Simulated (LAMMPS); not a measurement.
# Quenching a melt: 67SiO₂–13Li₂O–10Na₂O–10SrO (mol %) glass

113 atoms are held at 4000 K as a melt and then, over the shaded 148 ps, cooled to 300 K at 25 K/ps at fixed volume, with the pair potential of Pedone and co-workers (2006) in LAMMPS; after 10 ps more at zero pressure the cell has 2.68 g/cm³. Dots are single snapshots, and so few atoms make the temperature jump about.

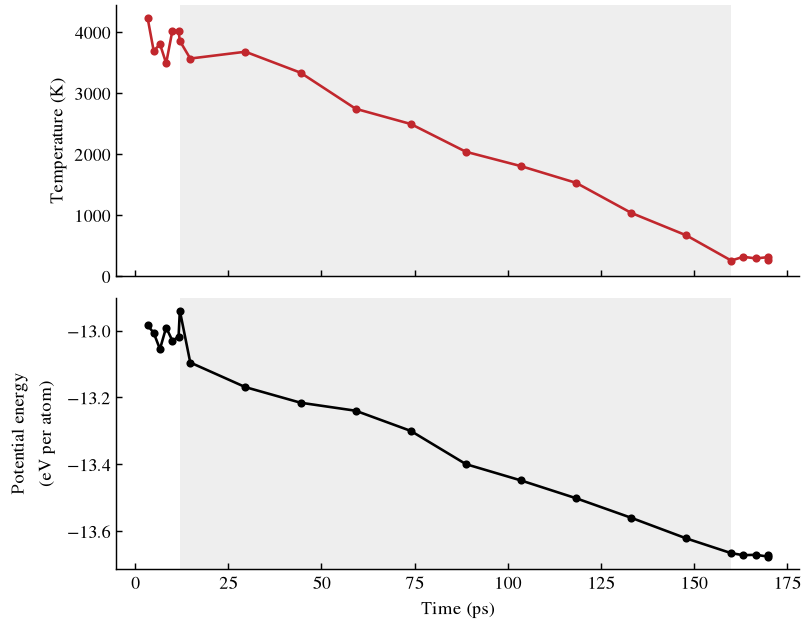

From the melt to the end the potential energy falls by 0.67 eV per atom. Atoms that swing about fixed places lose 3/2 k_B of it for each kelvin, 0.45 eV from the mean 3811 K of the melt to 294 K; the other 0.22 eV goes with the change of structure, and with the wider swings of a melt. 25 K/ps is 2.5 × 10¹³ K/s, many orders of magnitude faster than glass is made in practice.

Values given without a source come from calculations.

The run (LAMMPS, preparing the cell, Na8Sr4Li10Si26O65, 113 atoms) took 37 s on 1 thread of Arm Neoverse V2, shared host.
